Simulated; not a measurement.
# Geometry relaxation of C2H3F2Si

The run: geometry relaxation of C2H3F2Si, multiplicity 2. Method and program: HF/3-21G, UHF.

The geometry comes from this level: PBE0-D4/def2-TZVP. Figures and captions count atoms from 1; the log counts them from 0 in places.

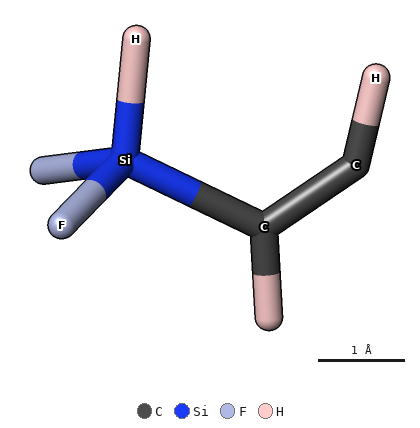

*The input geometry (stick view, seen at a tilt).*

Bond lengths as drawn: C–C 1.31 Å, C–H 1.08 to 1.09 Å, C–Si 1.85 Å, F–Si 1.59 Å and H–Si 1.47 Å.

### The input
```yaml
crystal:
  periodic: [false, false, false]
  atoms:
    - {symbol: C, position_ang: [0.855200, 0.475100, 1.494400]}
    - {symbol: C, position_ang: [0.948700, 0.119800, 0.241900]}
    - {symbol: Si, position_ang: [-0.602400, -0.240700, -0.691900]}
    - {symbol: F, position_ang: [-0.572000, -1.723000, -1.260300]}
    - {symbol: F, position_ang: [-0.719900, 0.713400, -1.955600]}
    - {symbol: H, position_ang: [0.063700, 0.635800, 2.215100]}
    - {symbol: H, position_ang: [1.921500, 0.036900, -0.245900]}
    - {symbol: H, position_ang: [-1.802600, -0.074200, 0.146400]}
basis:
  gaussian: {orbitals: 3-21G.json}
magnetization: {spin_polarized: true, initial_magnetization: 1}
output: {orbitals: {seedname: orbitals}}
relax: {f_tol: 0.002}
hamiltonian: {xc: hf}
```

Run as:
```bash
dft run molecule.yaml --threads 1 --pin off --max-ram 3480MiB --events-out events.jsonl --progress --plain --runs-dir runs
```

### The program's output
```
The last accepted step is kept in runs//last_step.txt (removed where the run ends without a failure and the disk answers)
Functional definition: HF
  name "HF"
  exchange = exact_x
  correlation = 0
695 factors; integrals over basis functions are off by at most 5.7e-4 eV
mean field evaluation 1: about -15298.3684 eV, gradient 2.4e1 eV
mean field evaluation 2: about -15298.3741 eV, gradient 2.4e1 eV
mean field evaluation 4: about -15301.1446 eV, gradient 2.5e0 eV
mean field evaluation 8: about -15301.3363 eV, gradient 6.2e-1 eV
mean field -15301.39180620 eV, -562.3157772221 hartree, gradient 1.7e-5 eV, S^2 0.959451; 0 other end points of the search recorded, 0 dependent functions left out
the calculation of the forces begins
reference -15301.39180620 eV, -562.3157772221 hartree; 24, 23 occupied and 31, 32 virtual orbitals, 695 factors
relax step   1: F+E_penalty+E_count = -15301.39180620 eV  Δ(F+E_penalty+E_count) = +0.000e0 eV  max|allowed force component| = 1.697e0 eV/Å  Δτ_max = 0.0000 Å  (42 SCF iters, accepted)
these checks for a lower state are left out or cut short: starts, cluster_reference, orbital_swaps, neighbouring_geometries, increment
695 factors; integrals over basis functions are off by at most 5.9e-4 eV
mean field evaluation 16: about -15301.4644 eV, gradient 2.1e-2 eV
mean field -15301.47058553 eV, -562.3186723088 hartree, gradient 3.2e-5 eV, S^2 0.993938; 0 other end points of the search recorded, 0 dependent functions left out
the calculation of the forces begins
reference -15301.47058553 eV, -562.3186723088 hartree; 24, 23 occupied and 31, 32 virtual orbitals, 695 factors
relax step   2: F+E_penalty+E_count = -15301.47058553 eV  Δ(F+E_penalty+E_count) = -7.878e-2 eV  max|allowed force component| = 8.957e-1 eV/Å  Δτ_max = 0.0428 Å  (31 SCF iters, accepted)
these checks for a lower state are left out or cut short: starts, cluster_reference, orbital_swaps, neighbouring_geometries, increment
695 factors; integrals over basis functions are off by at most 6.0e-4 eV
mean field -15301.48724269 eV, -562.3192844484 hartree, gradient 2.9e-5 eV, S^2 1.009405; 0 other end points of the search recorded, 0 dependent functions left out
the calculation of the forces begins
reference -15301.48724269 eV, -562.3192844484 hartree; 24, 23 occupied and 31, 32 virtual orbitals, 695 factors
relax step   3: F+E_penalty+E_count = -15301.48724269 eV  Δ(F+E_penalty+E_count) = -1.666e-2 eV  max|allowed force component| = 1.320e-1 eV/Å  Δτ_max = 0.0216 Å  (31 SCF iters, accepted)
these checks for a lower state are left out or cut short: starts, cluster_reference, orbital_swaps, neighbouring_geometries, increment
695 factors; integrals over basis functions are off by at most 6.0e-4 eV
mean field -15301.48792908 eV, -562.3193096726 hartree, gradient 2.9e-5 eV, S^2 1.010397; 0 other end points of the search recorded, 0 dependent functions left out
the calculation of the forces begins
reference -15301.48792908 eV, -562.3193096726 hartree; 24, 23 occupied and 31, 32 virtual orbitals, 695 factors
relax step   4: F+E_penalty+E_count = -15301.48792908 eV  Δ(F+E_penalty+E_count) = -6.864e-4 eV  max|allowed force component| = 3.657e-2 eV/Å  Δτ_max = 0.0046 Å  (33 SCF iters, accepted)
these checks for a lower state are left out or cut short: starts, cluster_reference, orbital_swaps, neighbouring_geometries, increment
695 factors; integrals over basis functions are off by at most 6.0e-4 eV
mean field evaluation 32: about -15301.4879 eV, gradient 3.1e-2 eV
mean field -15301.48794508 eV, -562.3193102606 hartree, gradient 2.9e-5 eV, S^2 1.007643; 0 other end points of the search recorded, 0 dependent functions left out
the calculation of the forces begins
reference -15301.48794508 eV, -562.3193102606 hartree; 24, 23 occupied and 31, 32 virtual orbitals, 695 factors
relax step   5: F+E_penalty+E_count = -15301.48794508 eV  Δ(F+E_penalty+E_count) = -1.600e-5 eV  max|allowed force component| = 4.459e-2 eV/Å  Δτ_max = 0.0041 Å  (33 SCF iters, accepted)
these checks for a lower state are left out or cut short: starts, cluster_reference, orbital_swaps, neighbouring_geometries, increment
695 factors; integrals over basis functions are off by at most 6.0e-4 eV
mean field -15301.48803678 eV, -562.3193136304 hartree, gradient 2.9e-5 eV, S^2 1.009750; 0 other end points of the search recorded, 0 dependent functions left out
the calculation of the forces begins
reference -15301.48803678 eV, -562.3193136304 hartree; 24, 23 occupied and 31, 32 virtual orbitals, 695 factors
relax step   6: F+E_penalty+E_count = -15301.48803678 eV  Δ(F+E_penalty+E_count) = -9.170e-5 eV  max|allowed force component| = 5.888e-3 eV/Å  Δτ_max = 0.0025 Å  (33 SCF iters, accepted)
these checks for a lower state are left out or cut short: starts, cluster_reference, orbital_swaps, neighbouring_geometries, increment
695 factors; integrals over basis functions are off by at most 6.0e-4 eV
mean field -15301.48803971 eV, -562.3193137384 hartree, gradient 2.9e-5 eV, S^2 1.009799; 0 other end points of the search recorded, 0 dependent functions left out
the calculation of the forces begins
reference -15301.48803971 eV, -562.3193137384 hartree; 24, 23 occupied and 31, 32 virtual orbitals, 695 factors
relax step   7: F+E_penalty+E_count = -15301.48803971 eV  Δ(F+E_penalty+E_count) = -2.940e-6 eV  max|allowed force component| = 3.838e-3 eV/Å  Δτ_max = 0.0010 Å  (34 SCF iters, accepted)
these checks for a lower state are left out or cut short: starts, cluster_reference, orbital_swaps, neighbouring_geometries, increment
695 factors; integrals over basis functions are off by at most 6.0e-4 eV
mean field -15301.48804098 eV, -562.3193137851 hartree, gradient 2.9e-5 eV, S^2 1.009738; 0 other end points of the search recorded, 0 dependent functions left out
the calculation of the forces begins
reference -15301.48804098 eV, -562.3193137851 hartree; 24, 23 occupied and 31, 32 virtual orbitals, 695 factors
relax step   8: F+E_penalty+E_count = -15301.48804098 eV  Δ(F+E_penalty+E_count) = -1.269e-6 eV  max|allowed force component| = 7.407e-4 eV/Å  Δτ_max = 0.0005 Å  (33 SCF iters, accepted)
695 factors; integrals over basis functions are off by at most 6.0e-4 eV
mean field evaluation 64: about -15301.4880 eV, gradient 2.6e-2 eV
```

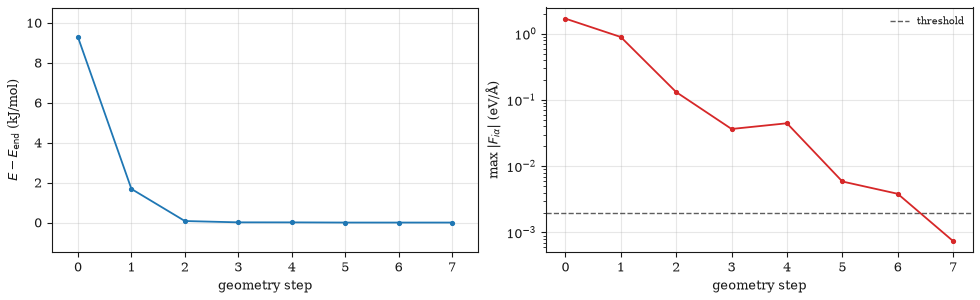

*Progress of the relaxation, step by step (the first geometry is step 0 here and step 1 in the log).*

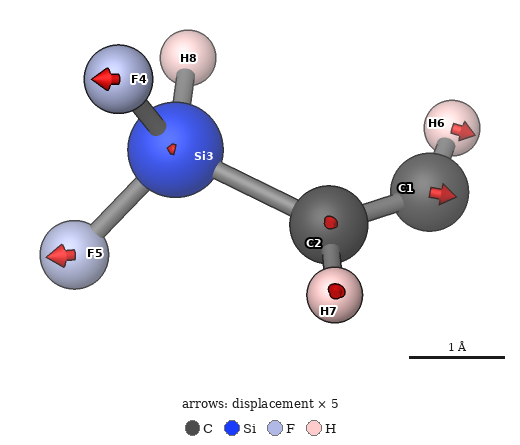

*The starting structure with the displacements as red arrows, magnified 5 times (ball-and-stick view, seen at a tilt). The two geometries are laid on each other by the best rigid fit.*

The largest move after the best rigid fit is that of F5, 0.065 Å. By element the largest moves are F 0.065 Å, C 0.060 Å, H 0.054 Å, Si 0.020 Å. Among the contacts that change: Si3–F4 1.588 → 1.618 Å, C1–C2 1.305 → 1.329 Å, C2–Si3 1.846 → 1.864 Å, C2–H7 1.091 → 1.078 Å. Among the angles that change: C1–C2–Si3 118.6° → 121.8°, F4–Si3–F5 106.1° → 103.6°, C2–C1–H6 137.0° → 134.5°. After 7 geometry steps the energy has fallen by 9.29 kJ/mol. Largest force component: 1.7 eV/Å at the start, 0.00074 eV/Å at the end. (Atoms are counted from 1 in the order of the input.)

```
mean field -15301.48804098 eV, -562.3193137851 hartree, gradient 2.9e-5 eV, S^2 1.009738; 1 other end points of the search recorded, 0 dependent functions left out
the calculation of the forces begins
reference -15301.48804098 eV, -562.3193137851 hartree; 24, 23 occupied and 31, 32 virtual orbitals, 695 factors
Total energy: -15301.48804098 eV, -562.3193137851 hartree
Atom 0 at     0.889034     0.489937     1.541574 Å, force    -0.000253    -0.000085    -0.000143 eV/Å
Atom 1 at     0.933515     0.125893     0.264051 Å, force     0.000335     0.000136     0.000391 eV/Å
Atom 2 at    -0.614356    -0.245453    -0.706630 Å, force    -0.000518     0.000208     0.000691 eV/Å
Atom 3 at    -0.587847    -1.744018    -1.317301 Å, force    -0.000100    -0.000127    -0.000026 eV/Å
Atom 4 at    -0.735098     0.697247    -2.016617 Å, force    -0.000073     0.000039    -0.000146 eV/Å
Atom 5 at     0.102415     0.646294     2.250528 Å, force     0.000096    -0.000077    -0.000201 eV/Å
Atom 6 at     1.894473     0.044912    -0.218724 Å, force    -0.000228     0.000007    -0.000064 eV/Å
Atom 7 at    -1.789935    -0.071712     0.147219 Å, force     0.000741    -0.000102    -0.000502 eV/Å
Dipole moment:     0.039392     0.163932     0.563791 e Å
```

### Trajectory as extended XYZ (Å, eV, eV/Å), 8 frames, from step=1 to step=8
```
8
Properties=species:S:1:pos:R:3:forces:R:3 step=1 energy=-15301.39181
C     0.8552    0.4751    1.4944    0.0909   0.4941   1.6974
C     0.9487    0.1198    0.2419    0.3321  -0.2576  -0.9604
Si   -0.6024   -0.2407   -0.6919   -0.3469   0.3447   1.2926
F    -0.5720   -1.7230   -1.2603   -0.0294  -1.2658  -0.6646
F    -0.7199    0.7134   -1.9556   -0.1502   0.7159  -1.2321
H     0.0637    0.6358    2.2151    0.2723  -0.1054  -0.4218
H     1.9215    0.0369   -0.2459   -0.4204   0.0564   0.2816
H    -1.8026   -0.0742    0.1464    0.2517   0.0177   0.0073
8
Properties=species:S:1:pos:R:3:forces:R:3 step=2 energy=-15301.47059
C     0.8698    0.4851    1.5264    0.1477   0.1389   0.4531
C     0.9368    0.1235    0.2572    0.0076  -0.1064  -0.3721
Si   -0.6057   -0.2474   -0.7147   -0.1271   0.2469   0.8957
F    -0.5859   -1.7419   -1.2958    0.0086  -0.5332  -0.3573
F    -0.7347    0.7088   -1.9955   -0.0399   0.2630  -0.5856
H     0.0882    0.6450    2.2426    0.0111  -0.0334  -0.1181
H     1.8991    0.0409   -0.2278   -0.0378   0.0325   0.1204
H    -1.7755   -0.0709    0.1517    0.0299  -0.0083  -0.0361
8
Properties=species:S:1:pos:R:3:forces:R:3 step=3 energy=-15301.48724
C     0.8861    0.4897    1.5397    0.0828   0.0000  -0.0173
C     0.9347    0.1252    0.2627   -0.1062  -0.0107  -0.0130
Si   -0.6152   -0.2467   -0.7104    0.0551   0.0415   0.1320
F    -0.5872   -1.7477   -1.3129   -0.0052   0.0030  -0.0565
F    -0.7361    0.7043   -2.0134   -0.0030  -0.0332  -0.0462
H     0.1043    0.6481    2.2512   -0.0551   0.0018   0.0179
H     1.8959    0.0438   -0.2175    0.0288  -0.0015  -0.0128
H    -1.7903   -0.0736    0.1446    0.0028  -0.0009  -0.0041
8
Properties=species:S:1:pos:R:3:forces:R:3 step=4 energy=-15301.48793
C     0.8886    0.4903    1.5414    0.0221  -0.0047  -0.0193
C     0.9336    0.1253    0.2639   -0.0366   0.0024   0.0106
Si   -0.6149   -0.2460   -0.7081    0.0211   0.0057   0.0173
F    -0.5875   -1.7458   -1.3168   -0.0010   0.0257  -0.0106
F    -0.7358    0.7004   -2.0159    0.0025  -0.0274   0.0048
H     0.1043    0.6482    2.2520   -0.0158  -0.0006   0.0016
H     1.8946    0.0440   -0.2179    0.0105  -0.0017  -0.0069
H    -1.7906   -0.0732    0.1454   -0.0028   0.0007   0.0025
8
Properties=species:S:1:pos:R:3:forces:R:3 step=5 energy=-15301.48795
C     0.8903    0.4895    1.5413   -0.0156   0.0193   0.0446
C     0.9330    0.1263    0.2647    0.0352  -0.0191  -0.0393
Si   -0.6142   -0.2451   -0.7049   -0.0291  -0.0063  -0.0354
F    -0.5862   -1.7430   -1.3178    0.0002   0.0037   0.0101
F    -0.7344    0.6975   -2.0153   -0.0007   0.0013   0.0082
H     0.1024    0.6474    2.2485    0.0044  -0.0001   0.0108
H     1.8935    0.0434   -0.2192   -0.0077   0.0018   0.0022
H    -1.7921   -0.0728    0.1469    0.0134  -0.0007  -0.0012
8
Properties=species:S:1:pos:R:3:forces:R:3 step=6 energy=-15301.48804
C     0.8893    0.4907    1.5415   -0.0016  -0.0049   0.0016
C     0.9333    0.1254    0.2644    0.0022   0.0059  -0.0028
Si   -0.6145   -0.2455   -0.7066   -0.0006  -0.0036   0.0004
F    -0.5874   -1.7438   -1.3177   -0.0008  -0.0001  -0.0008
F    -0.7349    0.6976   -2.0163   -0.0001  -0.0001   0.0013
H     0.1029    0.6468    2.2509    0.0006   0.0021  -0.0010
H     1.8940    0.0443   -0.2189   -0.0003  -0.0003   0.0016
H    -1.7904   -0.0724    0.1469    0.0004   0.0010  -0.0003
8
Properties=species:S:1:pos:R:3:forces:R:3 step=7 energy=-15301.48804
C     0.8891    0.4900    1.5415   -0.0016  -0.0006  -0.0018
C     0.9335    0.1258    0.2640    0.0031   0.0012   0.0038
Si   -0.6143   -0.2455   -0.7067   -0.0024   0.0010   0.0035
F    -0.5879   -1.7439   -1.3176    0.0002  -0.0017  -0.0005
F    -0.7353    0.6974   -2.0165    0.0000   0.0011  -0.0015
H     0.1024    0.6466    2.2503   -0.0005   0.0002   0.0008
H     1.8947    0.0447   -0.2183   -0.0014  -0.0007  -0.0026
H    -1.7899   -0.0719    0.1474    0.0026  -0.0003  -0.0017
8
Properties=species:S:1:pos:R:3:forces:R:3 step=8 energy=-15301.48804
C     0.8890    0.4899    1.5416   -0.0003  -0.0001  -0.0001
C     0.9335    0.1259    0.2641    0.0003   0.0001   0.0004
Si   -0.6144   -0.2455   -0.7066   -0.0005   0.0002   0.0007
F    -0.5878   -1.7440   -1.3173   -0.0001  -0.0001   0.0000
F    -0.7351    0.6972   -2.0166   -0.0001   0.0000  -0.0001
H     0.1024    0.6463    2.2505    0.0001  -0.0001  -0.0002
H     1.8945    0.0449   -0.2187   -0.0002   0.0000  -0.0001
H    -1.7899   -0.0717    0.1472    0.0007  -0.0001  -0.0005
```

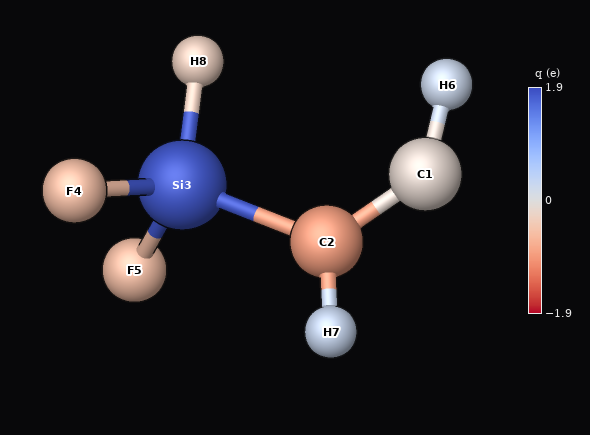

*Mulliken charges, as the colour of each atom (ball-and-stick view, seen at a tilt; atoms are numbered from 1 in the order of the input).*

By element: C −0.86 to −0.12, Si +1.77, F −0.51 and H −0.27 to +0.28 e.

### Key numbers

- outcome: converged
- total energy: −562.319314 hartree
- basis functions: 55
- largest force: 0.001 eV/Å
- ⟨S²⟩: 1.010
- SCF solution under orbital rotations: stable
- HOMO (either spin): −11.12 eV
- LUMO (either spin): 2.80 eV
- dipole moment: 2.83 D
- hardware: 1 thread of Intel Xeon @ 2.50GHz (Skylake/Cascade Lake), 32 GiB of memory available, shared host
- wall time: 13 s
- peak memory: 0.14 GiB

### Notes

⟨S²⟩ is 1.01 against 0.75 for a pure state: the solution is spin-contaminated.
